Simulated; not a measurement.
# CaS (rocksalt): the equilibrium volume

At what volume is CaS (rocksalt) free of pressure?

Computed with an electronic-structure code (DFT PBEsol, scalar-relativistic, plane waves, PAW, unless a step's input says otherwise).

**1. The structure to begin with**

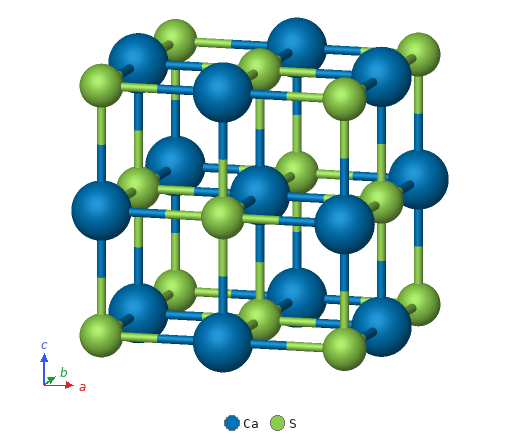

Start, viewed slightly off an axis; calcium blue, sulfur green. Atoms on the faces are drawn again on the opposite ones. The cell drawn here is the conventional one.

Coordinates:

```xyz
2
Lattice="0.0000 2.8524 2.8524 2.8524 0.0000 2.8524 2.8524 2.8524 0.0000" Properties=species:S:1:pos:R:3 pbc="T T T"
Ca    2.8524    2.8524    2.8524
S     0.0000    0.0000    0.0000
```

**2. The first run**

File input.yaml:

```yaml
crystal:
  lattice:
    - [0.0, 2.8524474745, 2.8524474745]
    - [2.8524474745, 0.0, 2.8524474745]
    - [2.8524474745, 2.8524474745, 0.0]
  atoms:
    - { symbol: Ca, position: [0.5, 0.5, 0.5] }
    - { symbol: S, position: [0.0, 0.0, 0.0] }
basis:
  ecutwfc: 420
  ecutrho_ratio: 4
kpoints:
  mp_grid: { grid: [10, 10, 10] }
hamiltonian:
  xc: pbesol
scf:
  occupations: { method: gaussian, width: 0.05 }
output:
  forces: true
  stress: true
  eigenvalues: true
```

The run is started by

```sh
> dft run input.yaml --threads 8 --pin off --max-ram 15360MiB --backend cpu --events-out ev --progress --plain --runs-dir out
```

The log of the run:

```text
Warning: RAYON_NUM_THREADS=8 ignored (pool sized by the plan → 8); use --threads N
Engine: dft, aarch64-unknown-linux-gnu
Pseudopotentials: kind: paw
Pseudopotential: Ca, paw, valence charge 10, recommended cutoff 420 eV (normal), Ca.paw
Pseudopotential: S, paw, valence charge 6, recommended cutoff 420 eV (normal), S.paw
Functional definition: PBEsol
  exchange = pbesol_x
  correlation = pbesol_c
Crystal: 2 atoms, lattice volume = 46.418 Å³
Basis set: ecut = 420 eV, 893 PW (Γ), exchange–correlation on 54×54×54 points (8 copies of the dense FFT grid, shifted against one another)
Bands: 12, of which v1, the nominal top of the filled ones, is band 8 counted from 1 (7 counted from 0)
Symmetry: 48 space group operations
Space group: Fm-3m (ITA 225), of the structure as read, at distance tolerance 3.6e-5 Å
k-points: 47 of 1000
Non-local potential: Ca, projectors of the file, l = 0: 3, l = 1: 2, l = 2: 2
Non-local potential: S, projectors of the file, l = 0: 2, l = 1: 2, l = 2: 2
PAW form: soft (Blöchl's): semilocal exchange-correlation on the pseudo side does not see the compensation charge
PAW frozen core: Ca, regenerated for the run's functional, and the local potential with it (the file was generated under x = pbe(κ = 0.804, μ = 0.2195149727645171), c = pbe(β = 0.06672455060314922))
PAW frozen core: S, regenerated for the run's functional, and the local potential with it (the file was generated under x = pbe(κ = 0.804, μ = 0.2195149727645171), c = pbe(β = 0.06672455060314922))
PAW one-centre angular grid: Ca, 110 points (default); XC on 64 Gauss nodes
PAW one-centre angular grid: S, 110 points (default); XC on 64 Gauss nodes
Initial density: superposition of atomic densities (neutral atoms: chi_scale 0, normalization atom), corrected by the library's trained network
Initial wavefunctions: pseudopotential atomic-orbital guess
Functional: x = pbesol(κ = 0.804, μ = 0.12345679012345678), c = pbesol(β = 0.046)
SCF iter   1: F=—  HF=-2683.046292 eV  |F-HF|=—  |Δ(HF+E_count)|=         —  Δρ=4.14e-3  dr2=1.29e-2  ethr=1.77e-3  ⟨swp⟩=6.7  Hψ=3906  notcnv=0
preconditioner: auto → none  [insulator: Δε(μ)=2.164 eV  Ē_g=16.168 eV  σ=0.050 eV  W_gap=1.00  n_scr=14 (ndim 8)  ℏωp=20.4 eV  f_vac=0.000  D(μ)=0.00/eV (n_scr^D=0)  ε∞_Penn≈2.6]
SCF iter   2: F=—  HF=-2683.041878 eV  |F-HF|=—  |Δ(HF+E_count)|=   4.41e-3  Δρ=1.20e-3  dr2=4.43e-4  ethr=8.08e-5  ⟨swp⟩=2.0  Hψ=1265  notcnv=0
SCF iter   3: F=—  HF=-2683.041820 eV  |F-HF|=—  |Δ(HF+E_count)|=   5.76e-5  Δρ=4.96e-4  dr2=8.85e-5  ethr=2.77e-6  ⟨swp⟩=2.0  Hψ=881  notcnv=0
SCF iter   4: F=—  HF=-2683.041816 eV  |F-HF|=—  |Δ(HF+E_count)|=   4.73e-6  Δρ=1.38e-4  dr2=4.49e-6  ethr=5.53e-7  ⟨swp⟩=2.0  Hψ=698  notcnv=0
iter 5 did not close the SCF: its close was put off for the readings that it lacked (scf_convergence_deferred on its scf_iter line)
SCF iter   5: F=-2683.041817 eV  HF=-2683.041817 eV  |F-HF|=3.93e-8  |Δ(HF+E_count)|=   1.10e-6  Δρ=1.04e-5  dr2=6.44e-8  ethr=2.81e-8  ⟨swp⟩=2.0  Hψ=743  notcnv=0
SCF iter   6: F=-2683.041817 eV  HF=-2683.041817 eV  |F-HF|=2.60e-10  |Δ(HF+E_count)|=   5.83e-9  Δρ=2.12e-6  dr2=1.37e-9  ethr=4.03e-10  ⟨swp⟩=2.6  Hψ=1985  notcnv=0
SCF 1 converged in 6 iterations: F = -2683.041817 eV  dr2 = 1.37e-9
SCF converged after 6 iterations
Free energy (F): -2683.041817 eV
Harris-Foulkes:  -2683.041817 eV  (|F-HF|=2.60e-10)
Internal energy: -2683.041817 eV  (E = F + TS)
E sigma→0 (E₀):  -2683.041817 eV
Fermi energy:    6.957892 eV
--- Per-component energies (eV) ---
  E_band       = -135.924703
  E_kinetic    = 385.394240
  E_local      = -825.705426  (includes V_loc(G=0)·N_el)
  E_nonlocal   = 92.804717
  E_hartree    = 270.238724
  E_xc         = -233.026149
  E_vxc        = -259.120582  (∫ρ·V_xc dr)
  E_paw        = -1420.958031  (= ΣΔE_a)
  E_vpaw       = -69.775181  (= ΣTr[D̂ρ^β])
  E_aug_tail   = -0.000004  (compensation charges beyond the density's cutoff)
  E_ewald      = -951.970631
  E_core_change = 0.180744  (= ΣΔE_core)
  E_smearing   = -0.000000  (= −TS)
  E_closure    = -0.000000  (closes the sum)
  Σ components = -2683.041817   (vs F -2683.041817, Δ=0.00e0)
--- Forces (eV/Å), atoms counted from 1 ---
  atom   1  Ca     0.00000000    -0.00000000     0.00000000
  atom   2  S     -0.00000000     0.00000000     0.00000000
  max |Σ_I F_I| component: 3.44e-29 eV/Å
--- Stress (GPa, compression-positive) ---
       -2.164456      -0.000000      -0.000000
       -0.000000      -2.164456      -0.000000
        0.000000       0.000000      -2.164456
  P = ⅓ Tr σ = -2.1645 GPa (-21.645 kbar)
--- Band table (eV; the first three rows and the last of 47) ---
  k-point 0: bands = ["-33.1923", "-14.2543", "-14.2543", "-14.2543", "-5.4743", "5.8322", "5.8322", "5.8322", "9.7737", "9.9209", "9.9209", "9.9209"]
  k-point 1: bands = ["-33.1912", "-14.2709", "-14.2555", "-14.2555", "-5.4041", "5.3682", "5.6809", "5.6809", "9.8819", "10.0722", "10.0722", "10.3360"]
  k-point 2: bands = ["-33.1884", "-14.3139", "-14.2589", "-14.2589", "-5.2141", "4.4433", "5.3417", "5.3417", "9.9225", "10.4669", "10.4669", "11.4240"]
  k-point 46: bands = ["-33.1772", "-14.3525", "-14.3293", "-14.3126", "-4.7390", "3.8391", "4.2409", "4.3309", "9.8665", "11.2649", "11.7080", "12.2540"]
```

Wall time 0.96 s (8 threads of Arm Neoverse V1, shared host); peak memory 0.32 GiB.

In short: volume 23.209 Å³/atom, pressure -2.16 GPa, mesh gap 2.25 eV.

**3. Stepping to 22.874 Å³/atom**

input.yaml: that of step 2 with these lines changed.

```diff
@@ -2,5 +2,5 @@
   lattice:
-    - [0.0, 2.8524474745, 2.8524474745]
-    - [2.8524474745, 0.0, 2.8524474745]
-    - [2.8524474745, 2.8524474745, 0.0]
+    - [0.0, 2.838660956, 2.838660956]
+    - [2.838660956, 0.0, 2.838660956]
+    - [2.838660956, 2.838660956, 0.0]
   atoms:
```

The run is started by

```sh
> dft run input.yaml --threads 8 --pin off --max-ram 15360MiB --backend cpu --events-out ev --progress --plain --runs-dir out
```

The log of the run:

```text
Warning: RAYON_NUM_THREADS=8 ignored (pool sized by the plan → 8); use --threads N
Engine: dft, aarch64-unknown-linux-gnu
Pseudopotentials: kind: paw
Pseudopotential: Ca, paw, valence charge 10, recommended cutoff 420 eV (normal), Ca.paw
Pseudopotential: S, paw, valence charge 6, recommended cutoff 420 eV (normal), S.paw
Functional definition: PBEsol
  exchange = pbesol_x
  correlation = pbesol_c
Crystal: 2 atoms, lattice volume = 45.748 Å³
Basis set: ecut = 420 eV, 893 PW (Γ), exchange–correlation on 54×54×54 points (8 copies of the dense FFT grid, shifted against one another)
Bands: 12, of which v1, the nominal top of the filled ones, is band 8 counted from 1 (7 counted from 0)
Symmetry: 48 space group operations
Space group: Fm-3m (ITA 225), of the structure as read, at distance tolerance 3.6e-5 Å
k-points: 47 of 1000
Non-local potential: Ca, projectors of the file, l = 0: 3, l = 1: 2, l = 2: 2
Non-local potential: S, projectors of the file, l = 0: 2, l = 1: 2, l = 2: 2
PAW form: soft (Blöchl's): semilocal exchange-correlation on the pseudo side does not see the compensation charge
PAW frozen core: Ca, regenerated for the run's functional, and the local potential with it (the file was generated under x = pbe(κ = 0.804, μ = 0.2195149727645171), c = pbe(β = 0.06672455060314922))
PAW frozen core: S, regenerated for the run's functional, and the local potential with it (the file was generated under x = pbe(κ = 0.804, μ = 0.2195149727645171), c = pbe(β = 0.06672455060314922))
PAW one-centre angular grid: Ca, 110 points (default); XC on 64 Gauss nodes
PAW one-centre angular grid: S, 110 points (default); XC on 64 Gauss nodes
Initial density: superposition of atomic densities (neutral atoms: chi_scale 0, normalization atom), corrected by the library's trained network
Initial wavefunctions: pseudopotential atomic-orbital guess
Functional: x = pbesol(κ = 0.804, μ = 0.12345679012345678), c = pbesol(β = 0.046)
SCF iter   1: F=—  HF=-2683.053659 eV  |F-HF|=—  |Δ(HF+E_count)|=         —  Δρ=4.14e-3  dr2=1.26e-2  ethr=1.77e-3  ⟨swp⟩=6.8  Hψ=3911  notcnv=0
preconditioner: auto → none  [insulator: Δε(μ)=2.130 eV  Ē_g=16.198 eV  σ=0.050 eV  W_gap=1.00  n_scr=14 (ndim 8)  ℏωp=20.5 eV  f_vac=0.000  D(μ)=0.00/eV (n_scr^D=0)  ε∞_Penn≈2.6]
SCF iter   2: F=—  HF=-2683.049293 eV  |F-HF|=—  |Δ(HF+E_count)|=   4.37e-3  Δρ=1.20e-3  dr2=4.27e-4  ethr=7.88e-5  ⟨swp⟩=2.1  Hψ=1266  notcnv=0
SCF iter   3: F=—  HF=-2683.049247 eV  |F-HF|=—  |Δ(HF+E_count)|=   4.70e-5  Δρ=4.97e-4  dr2=8.46e-5  ethr=2.67e-6  ⟨swp⟩=2.0  Hψ=880  notcnv=0
SCF iter   4: F=—  HF=-2683.049241 eV  |F-HF|=—  |Δ(HF+E_count)|=   5.01e-6  Δρ=1.35e-4  dr2=4.26e-6  ethr=5.29e-7  ⟨swp⟩=2.0  Hψ=696  notcnv=0
iter 5 did not close the SCF: its close was put off for the readings that it lacked (scf_convergence_deferred on its scf_iter line)
SCF iter   5: F=-2683.049243 eV  HF=-2683.049243 eV  |F-HF|=3.40e-8  |Δ(HF+E_count)|=   1.06e-6  Δρ=1.01e-5  dr2=5.82e-8  ethr=2.66e-8  ⟨swp⟩=2.0  Hψ=744  notcnv=0
SCF iter   6: F=-2683.049243 eV  HF=-2683.049243 eV  |F-HF|=6.97e-10  |Δ(HF+E_count)|=   3.59e-9  Δρ=2.15e-6  dr2=1.70e-9  ethr=3.64e-10  ⟨swp⟩=2.6  Hψ=1972  notcnv=0
SCF 1 converged in 6 iterations: F = -2683.049243 eV  dr2 = 1.70e-9
SCF converged after 6 iterations
Free energy (F): -2683.049243 eV
Harris-Foulkes:  -2683.049243 eV  (|F-HF|=6.97e-10)
Internal energy: -2683.049243 eV  (E = F + TS)
E sigma→0 (E₀):  -2683.049243 eV
Fermi energy:    7.091462 eV
--- Per-component energies (eV) ---
  E_band       = -133.363161
  E_kinetic    = 385.833584
  E_local      = -819.381426  (includes V_loc(G=0)·N_el)
  E_nonlocal   = 92.852017
  E_hartree    = 268.239573
  E_xc         = -233.197680
  E_vxc        = -259.349306  (∫ρ·V_xc dr)
  E_paw        = -1420.981986  (= ΣΔE_a)
  E_vpaw       = -69.797251  (= ΣTr[D̂ρ^β])
  E_aug_tail   = -0.000003  (compensation charges beyond the density's cutoff)
  E_ewald      = -956.594065
  E_core_change = 0.180744  (= ΣΔE_core)
  E_smearing   = -0.000000  (= −TS)
  E_closure    = -0.000000  (closes the sum)
  Σ components = -2683.049243   (vs F -2683.049243, Δ=0.00e0)
--- Forces (eV/Å), atoms counted from 1 ---
  atom   1  Ca     0.00000000    -0.00000000    -0.00000000
  atom   2  S     -0.00000000     0.00000000     0.00000000
  max |Σ_I F_I| component: 3.06e-29 eV/Å
--- Stress (GPa, compression-positive) ---
       -1.377814      -0.000000       0.000000
        0.000000      -1.377814      -0.000000
       -0.000000       0.000000      -1.377814
  P = ⅓ Tr σ = -1.3778 GPa (-13.778 kbar)
--- Band table (eV; the first three rows and the last of 47) ---
  k-point 0: bands = ["-32.9916", "-14.0558", "-14.0558", "-14.0558", "-5.3718", "5.9829", "5.9829", "5.9829", "10.0145", "10.0678", "10.0678", "10.0678"]
  k-point 1: bands = ["-32.9905", "-14.0736", "-14.0571", "-14.0571", "-5.2990", "5.5130", "5.8268", "5.8268", "10.0476", "10.2221", "10.2221", "10.5629"]
  k-point 2: bands = ["-32.9874", "-14.1197", "-14.0607", "-14.0607", "-5.1019", "4.5744", "5.4781", "5.4781", "10.0852", "10.6245", "10.6245", "11.6646"]
  k-point 46: bands = ["-32.9753", "-14.1603", "-14.1357", "-14.1181", "-4.6144", "3.9611", "4.3665", "4.4535", "10.0185", "11.4438", "11.9026", "12.4667"]
```

Run time: 0.96 s. Hardware: 8 threads of Arm Neoverse V1, shared host; peak memory 0.32 GiB.

This gives: volume 22.874 Å³/atom, pressure -1.38 GPa, gap on the mesh 2.22 eV.

**4. Volume 22.346 Å³/atom**

input.yaml: that of step 3 with these lines changed.

```diff
@@ -2,5 +2,5 @@
   lattice:
-    - [0.0, 2.838660956, 2.838660956]
-    - [2.838660956, 0.0, 2.838660956]
-    - [2.838660956, 2.838660956, 0.0]
+    - [0.0, 2.8166335562, 2.8166335562]
+    - [2.8166335562, 0.0, 2.8166335562]
+    - [2.8166335562, 2.8166335562, 0.0]
   atoms:
```

The run is started by

```sh
> dft run input.yaml --threads 8 --pin off --max-ram 15360MiB --backend cpu --events-out ev --progress --plain --runs-dir out
```

The log of the run:

```text
Warning: RAYON_NUM_THREADS=8 ignored (pool sized by the plan → 8); use --threads N
Engine: dft, aarch64-unknown-linux-gnu
Pseudopotentials: kind: paw
Pseudopotential: Ca, paw, valence charge 10, recommended cutoff 420 eV (normal), Ca.paw
Pseudopotential: S, paw, valence charge 6, recommended cutoff 420 eV (normal), S.paw
Functional definition: PBEsol
  exchange = pbesol_x
  correlation = pbesol_c
Crystal: 2 atoms, lattice volume = 44.691 Å³
Basis set: ecut = 420 eV, 893 PW (Γ), exchange–correlation on 54×54×54 points (8 copies of the dense FFT grid, shifted against one another)
Bands: 12, of which v1, the nominal top of the filled ones, is band 8 counted from 1 (7 counted from 0)
Symmetry: 48 space group operations
Space group: Fm-3m (ITA 225), of the structure as read, at distance tolerance 3.5e-5 Å
k-points: 47 of 1000
Non-local potential: Ca, projectors of the file, l = 0: 3, l = 1: 2, l = 2: 2
Non-local potential: S, projectors of the file, l = 0: 2, l = 1: 2, l = 2: 2
PAW form: soft (Blöchl's): semilocal exchange-correlation on the pseudo side does not see the compensation charge
PAW frozen core: Ca, regenerated for the run's functional, and the local potential with it (the file was generated under x = pbe(κ = 0.804, μ = 0.2195149727645171), c = pbe(β = 0.06672455060314922))
PAW frozen core: S, regenerated for the run's functional, and the local potential with it (the file was generated under x = pbe(κ = 0.804, μ = 0.2195149727645171), c = pbe(β = 0.06672455060314922))
PAW one-centre angular grid: Ca, 110 points (default); XC on 64 Gauss nodes
PAW one-centre angular grid: S, 110 points (default); XC on 64 Gauss nodes
Initial density: superposition of atomic densities (neutral atoms: chi_scale 0, normalization atom), corrected by the library's trained network
Initial wavefunctions: pseudopotential atomic-orbital guess
Functional: x = pbesol(κ = 0.804, μ = 0.12345679012345678), c = pbesol(β = 0.046)
SCF iter   1: F=—  HF=-2683.058314 eV  |F-HF|=—  |Δ(HF+E_count)|=         —  Δρ=4.16e-3  dr2=1.23e-2  ethr=1.77e-3  ⟨swp⟩=6.7  Hψ=3932  notcnv=0
preconditioner: auto → none  [insulator: Δε(μ)=2.072 eV  Ē_g=16.247 eV  σ=0.050 eV  W_gap=1.00  n_scr=14 (ndim 8)  ℏωp=20.8 eV  f_vac=0.000  D(μ)=0.00/eV (n_scr^D=0)  ε∞_Penn≈2.6]
SCF iter   2: F=—  HF=-2683.053944 eV  |F-HF|=—  |Δ(HF+E_count)|=   4.37e-3  Δρ=1.21e-3  dr2=4.17e-4  ethr=7.67e-5  ⟨swp⟩=2.1  Hψ=1243  notcnv=0
SCF iter   3: F=—  HF=-2683.053902 eV  |F-HF|=—  |Δ(HF+E_count)|=   4.15e-5  Δρ=5.03e-4  dr2=8.21e-5  ethr=2.61e-6  ⟨swp⟩=2.0  Hψ=883  notcnv=0
SCF iter   4: F=—  HF=-2683.053899 eV  |F-HF|=—  |Δ(HF+E_count)|=   3.50e-6  Δρ=1.32e-4  dr2=3.97e-6  ethr=5.13e-7  ⟨swp⟩=2.0  Hψ=695  notcnv=0
iter 5 did not close the SCF: its close was put off for the readings that it lacked (scf_convergence_deferred on its scf_iter line)
SCF iter   5: F=-2683.053900 eV  HF=-2683.053900 eV  |F-HF|=3.03e-8  |Δ(HF+E_count)|=   1.05e-6  Δρ=9.74e-6  dr2=5.22e-8  ethr=2.48e-8  ⟨swp⟩=2.0  Hψ=749  notcnv=0
SCF iter   6: F=-2683.053900 eV  HF=-2683.053900 eV  |F-HF|=6.13e-10  |Δ(HF+E_count)|=   2.68e-9  Δρ=2.06e-6  dr2=1.49e-9  ethr=3.26e-10  ⟨swp⟩=2.5  Hψ=1972  notcnv=0
SCF 1 converged in 6 iterations: F = -2683.053900 eV  dr2 = 1.49e-9
SCF converged after 6 iterations
Free energy (F): -2683.053900 eV
Harris-Foulkes:  -2683.053900 eV  (|F-HF|=6.13e-10)
Internal energy: -2683.053900 eV  (E = F + TS)
E sigma→0 (E₀):  -2683.053900 eV
Fermi energy:    7.309952 eV
--- Per-component energies (eV) ---
  E_band       = -129.182261
  E_kinetic    = 386.561356
  E_local      = -809.186274  (includes V_loc(G=0)·N_el)
  E_nonlocal   = 92.931621
  E_hartree    = 265.034709
  E_xc         = -233.478984
  E_vxc        = -259.724281  (∫ρ·V_xc dr)
  E_paw        = -1421.021986  (= ΣΔE_a)
  E_vpaw       = -69.834137  (= ΣTr[D̂ρ^β])
  E_aug_tail   = -0.000005  (compensation charges beyond the density's cutoff)
  E_ewald      = -964.075081
  E_core_change = 0.180744  (= ΣΔE_core)
  E_smearing   = -0.000000  (= −TS)
  E_closure    = 0.000000  (closes the sum)
  Σ components = -2683.053900   (vs F -2683.053900, Δ=0.00e0)
--- Forces (eV/Å), atoms counted from 1 ---
  atom   1  Ca     0.00000000    -0.00000000     0.00000000
  atom   2  S     -0.00000000     0.00000000    -0.00000000
  max |Σ_I F_I| component: 1.76e-29 eV/Å
--- Stress (GPa, compression-positive) ---
       -0.006613       0.000000       0.000000
        0.000000      -0.006613       0.000000
        0.000000       0.000000      -0.006613
  P = ⅓ Tr σ = -0.0066 GPa (-0.066 kbar)
--- Band table (eV; the first three rows and the last of 47) ---
  k-point 0: bands = ["-32.6653", "-13.7330", "-13.7330", "-13.7330", "-5.2037", "6.2306", "6.2306", "6.2306", "10.3065", "10.3065", "10.3065", "10.4102"]
  k-point 1: bands = ["-32.6640", "-13.7529", "-13.7345", "-13.7345", "-5.1265", "5.7509", "6.0664", "6.0664", "10.3089", "10.4658", "10.4658", "10.9442"]
  k-point 2: bands = ["-32.6605", "-13.8044", "-13.7383", "-13.7383", "-4.9173", "4.7897", "5.7019", "5.7019", "10.3487", "10.8807", "10.8807", "11.9941"]
  k-point 46: bands = ["-32.6468", "-13.8484", "-13.8211", "-13.8021", "-4.4099", "4.1624", "4.5733", "4.6549", "10.2660", "11.7350", "12.2199", "12.8135"]
```

Run time: 0.42 s. Hardware: 8 threads of Arm Neoverse V1, shared host; peak memory 0.32 GiB.

Read off: volume 22.346 Å³/atom, pressure -0.01 GPa, mesh gap 2.16 eV.

**5. The way to zero pressure**

| step | level | mesh | relaxed | volume (Å³/atom) | pressure (GPa) |
| --- | --- | --- | --- | --- | --- |
| 2 | PBEsol | 10×10×10 | nothing | 23.209 | -2.16 |
| 3 | PBEsol | 10×10×10 | nothing | 22.874 | -1.38 |
| 4 | PBEsol | 10×10×10 | nothing | 22.346 | -0.01 |

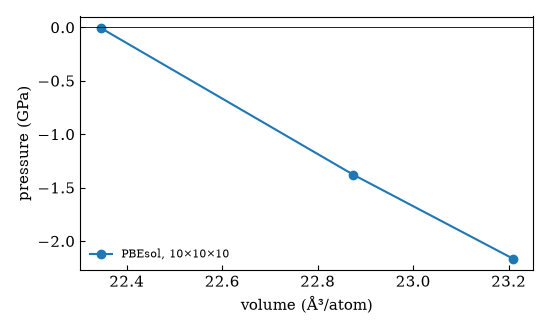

Pressure against volume, run by run.

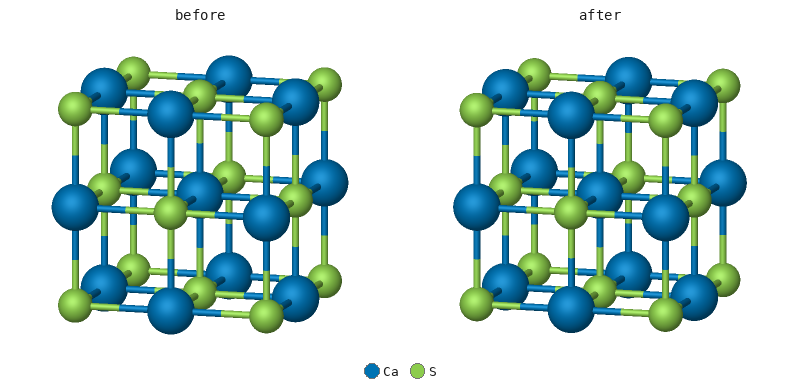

The structure before (left) and after (right), at one scale. Drawn in the start's conventional cell.

The cell before and after:

| cell as typed | before | after | change |
| --- | --- | --- | --- |
| a (Å) | 4.034 | 3.983 | -1.3 % |
| b (Å) | 4.034 | 3.983 | -1.3 % |
| c (Å) | 4.034 | 3.983 | -1.3 % |
| volume (Å³/atom) | 23.209 | 22.346 | -3.7 % |
| shortest distance (Å) | 2.852 | 2.817 | -1.3 % |
| space group | Fm-3m | Fm-3m | same |

**6. Summary of results**

| quantity | value |
| --- | --- |
| volume | 22.346 Å³/atom |
| pressure | -0.01 GPa |
| conventional cell | a = 5.633 Å, b = 5.633 Å, c = 5.633 Å, α = 90.00°, β = 90.00°, γ = 90.00° |
| gap on the mesh | 2.16 eV |

In words: Over the 3 runs shown the cell moved from 23.21 to 22.35 Å³/atom, a change of -3.7 %, where the pressure is zero within 0.01 GPa.

These are semilocal Kohn-Sham gaps, which aren't the measured quantity. Such gaps usually fall short of the measured ones.
